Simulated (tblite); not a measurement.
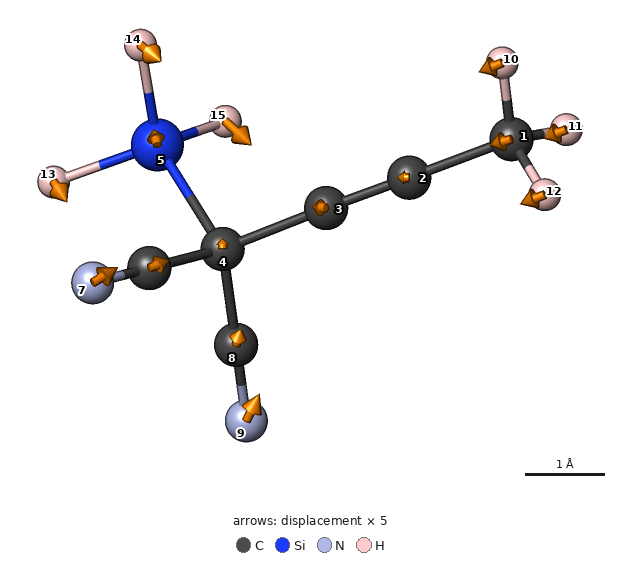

This is a relaxation of C6H6N2Si. The starting structure is drawn; orange arrows show the displacements, 5 times their true length. The two geometries are superimposed by the best rigid fit.

The picture is a ball-and-stick view, seen at a tilt.

Theory: GFN2-xTB geometry optimisation, gas phase in tblite 0.8.0. 

Question: What happened in the run?

Answer: After 37 geometry steps the energy has fallen by 5.82 kcal/mol. The largest move after the best rigid fit is that of an H atom, 0.11 Å. Largest moves by element: H 0.11 Å, N 0.08 Å, C 0.06 Å, Si 0.05 Å. Among the contacts that change: C–C 1.501 → 1.453 Å, C–C 1.487 → 1.439 Å, H–Si 1.498 → 1.459 Å, C–Si 1.925 → 1.954 Å. Bond angles that change, for instance: C–Si–H 111.2° → 105.0°, H–Si–H 108.2° → 113.2°, C–Si–H 111.3° → 106.6°.

The GFN2-xTB geometry optimisation behind this (15 atoms in its input) needed 0.26 s (wall time) on one thread of Arm Neoverse V1, with a peak memory of 0.18 GiB. The host was shared, so the time is rough.
